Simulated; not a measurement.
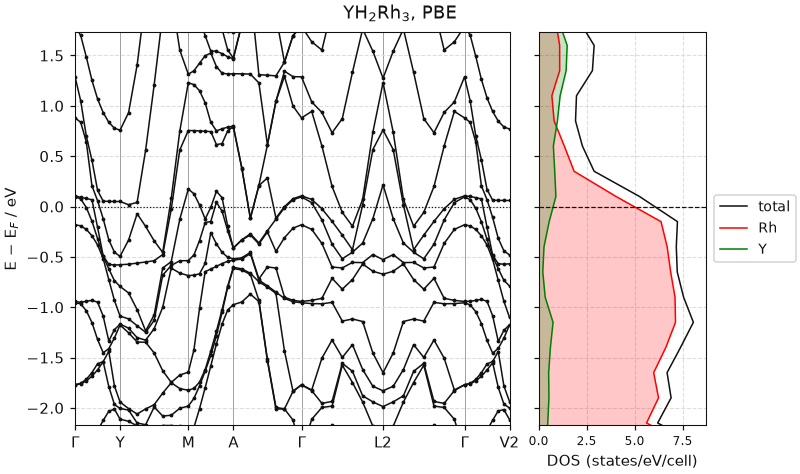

Band structure and density of states. Energies are counted from the Fermi level. The path runs straight from each named point to the next. The partial curves are projected on Löwdin-orthogonalised atomic shells.

System: YH₂Rh₃, space group C2/m (No. 12), 6 atoms in the cell.

```
H Y Rh
1.0
     2.71734    4.70133    0.00000
     2.71734   -4.70133    0.00000
     0.02056    0.00000   -3.10046
H Y Rh
2 1 3
Direct
  0.33200 0.66800 0.00000
  0.66800 0.33200 0.00000
  0.00000 0.00000 0.00000
  0.50000 0.00000 0.50000
  0.00000 0.50000 0.50000
  0.50000 0.50000 0.50000
```

Computed with an electronic-structure code: DFT with PBE, PAW plane waves, no spin polarisation, 5×5×8 k mesh, 420 eV cutoff, Fermi-Dirac smearing of 0.031 eV.

Question: Does this material conduct, going by its bands?

Answer: A metal: bands cross the Fermi level along this path.

Question: Which states dominate at the Fermi level?

Answer: By projected weight, the states within 0.3 eV of the Fermi level are Rh (85 %).

The structure was built from a prototype or by substitution, so it need not be a known phase. The cell is at −10 GPa in this functional.

The run behind this (6 atoms in its input) took 44 s (wall time) on one thread (processor not recorded). The program was a development build.
